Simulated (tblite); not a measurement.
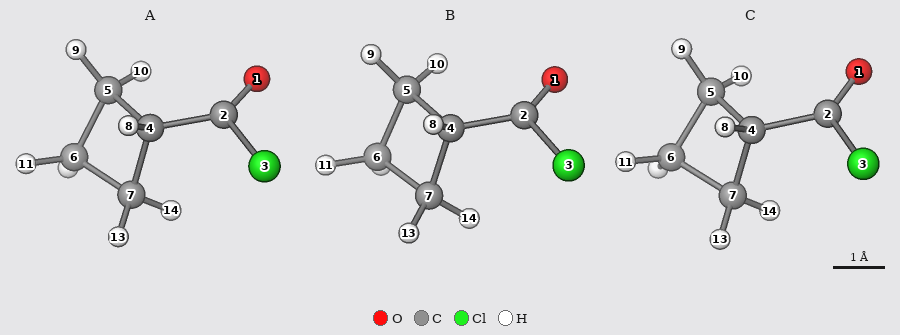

3 geometries from one relaxation of C5H7ClO, in shuffled order. Style: ball-and-stick. Shown at a tilt.

Theory: GFN2-xTB geometry optimisation, gas phase (tblite 0.8.0). 

Q: Put them in the order of the run, from the start to the converged end.

A: C, A, B. They are steps 0, 22, 54, at +25.0 kJ/mol, +1.58 kJ/mol relative to the last. An H atom moves most after the best rigid fit: 0.48 Å. Largest moves by element: H 0.48 Å, O 0.32 Å, Cl 0.28 Å, C 0.19 Å. Near-neighbour distances that change, for instance: C–C 1.549 → 1.485 Å, C–O 1.221 → 1.184 Å, C–H 1.115 → 1.090 Å, C–Cl 1.763 → 1.781 Å. Bond angles that change, for instance: O–C–Cl 124.2° → 119.7°, C–C–H 110.2° → 114.5°, O–C–C 125.5° → 129.3°. Over 54 geometry steps the energy falls by 25.0 kJ/mol.
